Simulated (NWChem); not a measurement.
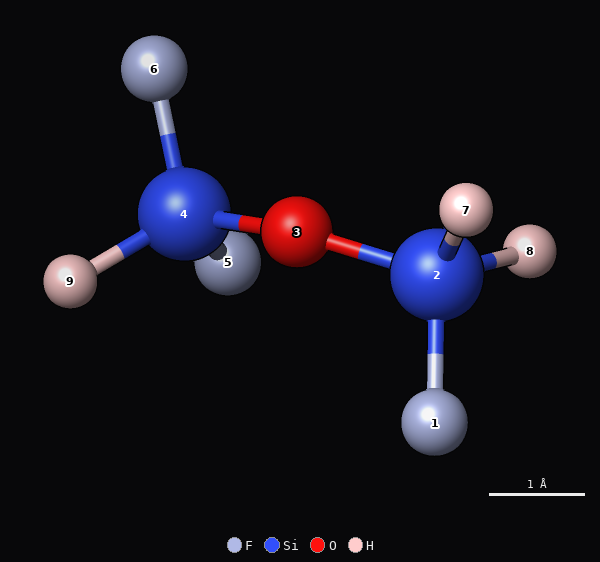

Fig. 1: The input geometry (ball-and-stick view, seen at a tilt; atoms are numbered from 1 in the order of the input). Bond lengths as drawn: F–Si 1.58 to 1.59 Å, H–Si 1.46 to 1.48 Å and O–Si 1.61 to 1.63 Å.

**Energy and gradient calculation of Si2H3OF3**

- system: Si2H3OF3
- method: HF/3-21G, RHF (NWChem 7.3.0)

The geometry comes from this level: PBE0-D4/def2-TZVP.

Input file
```python
from ase import Atoms
from ase.calculators.nwchem import NWChem

molecule = Atoms(['F', 'Si', 'O', 'Si', 'F', 'F', 'H', 'H', 'H'], positions=[
    [-0.304800, -2.387300, 0.791500],
    [0.768900, -1.391000, 0.172100],
    [0.203300, 0.127000, 0.315300],
    [-0.687900, 1.394200, -0.105800],
    [-1.497100, 1.065300, -1.423200],
    [0.272200, 2.602300, -0.438000],
    [2.007200, -1.501900, 0.965100],
    [0.940500, -1.738400, -1.252600],
    [-1.613900, 1.783400, 0.958500],
])

calc = NWChem(
    label='f3h3osi2',
    theory='scf',
    memory='2200 mb',
    basis='3-21G',
    basispar='spherical bse',
    scf={'nopen': '0', 'rhf': None, 'thresh': '1e-08', 'maxiter': '80'},
)
molecule.calc = calc

forces = molecule.get_forces()
e = molecule.get_potential_energy()
print(f"E = {e:.6f} eV")
print("forces (eV/A):")
for s, f in zip(molecule.symbols, forces):
    print(f"{s:2s} {f[0]:10.5f} {f[1]:10.5f} {f[2]:10.5f}")
print("dipole (e A):", molecule.get_dipole_moment().round(4))
```

File f3h3osi2.nwi
```
title "f3h3osi2"

permanent_dir f3h3osi2

scratch_dir f3h3osi2

start f3h3osi2

geometry units angstrom nocenter noautosym noautoz
  F  -3.0480000000000002e-01 -2.3873000000000002e+00 7.9149999999999998e-01
  Si 7.6890000000000003e-01 -1.3910000000000000e+00 1.7210000000000000e-01
  O  2.0330000000000001e-01 1.2700000000000000e-01 3.1530000000000002e-01
  Si -6.8789999999999996e-01 1.3942000000000001e+00 -1.0580000000000001e-01
  F  -1.4971000000000001e+00 1.0652999999999999e+00 -1.4232000000000000e+00
  F  2.7220000000000000e-01 2.6023000000000001e+00 -4.3800000000000000e-01
  H  2.0072000000000001e+00 -1.5019000000000000e+00 9.6509999999999996e-01
  H  9.4050000000000000e-01 -1.7383999999999999e+00 -1.2525999999999999e+00
  H  -1.6138999999999999e+00 1.7834000000000001e+00 9.5850000000000002e-01
end

memory 2200 mb

basis spherical bse noprint
   * library 3-21G
end

scf
  nopen 0
  rhf
  thresh 1e-08
  maxiter 80
end

task scf gradient
```

Run as:
```bash
export ASE_NWCHEM_COMMAND="nwchem PREFIX.nwi > PREFIX.nwo"
python run.py
```

Log
```
E = -25796.427574 eV
forces (eV/A):
F    -1.06912   -0.90313    0.56451
Si    1.65625    0.19000   -0.31373
O    -0.26755   -0.10984   -0.43251
Si   -0.70865    0.07898    2.11442
F    -0.49442   -0.30663   -1.17700
F     0.82106    1.05359   -0.50178
H    -0.08479   -0.03358   -0.16486
H     0.01131    0.08330    0.12732
H     0.13591   -0.05271   -0.21633
dipole (e A): [ 0.1672 -0.075   0.1257]
```

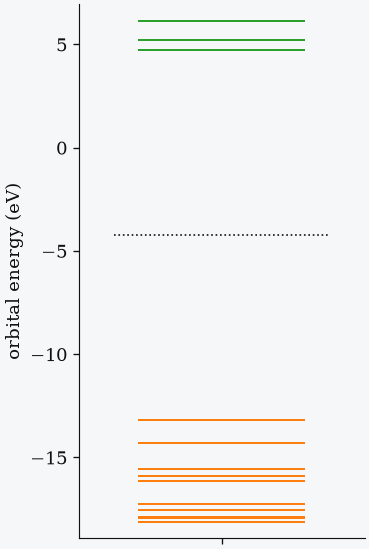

Fig. 2: Orbital energies near the frontier; the dotted line parts filled from empty levels, and levels within 0.02 eV of each other stand side by side. Highest filled −13.20 eV, lowest empty 4.72 eV, 17.92 eV apart.

Key numbers

| quantity | value |
| --- | --- |
| outcome | converged |
| total energy | −948.001236 hartree |
| basis functions | 68 |
| largest force | 2.231 eV/Å |
| HOMO | −13.20 eV |
| LUMO | 4.72 eV |
| dipole moment | 1.07 D |
| hardware | 1 thread of Intel Xeon @ 2.60GHz (Ice Lake), 24 GiB of memory available, shared host |
| wall time | 4.8 s |
| peak memory | 0.099 GiB |
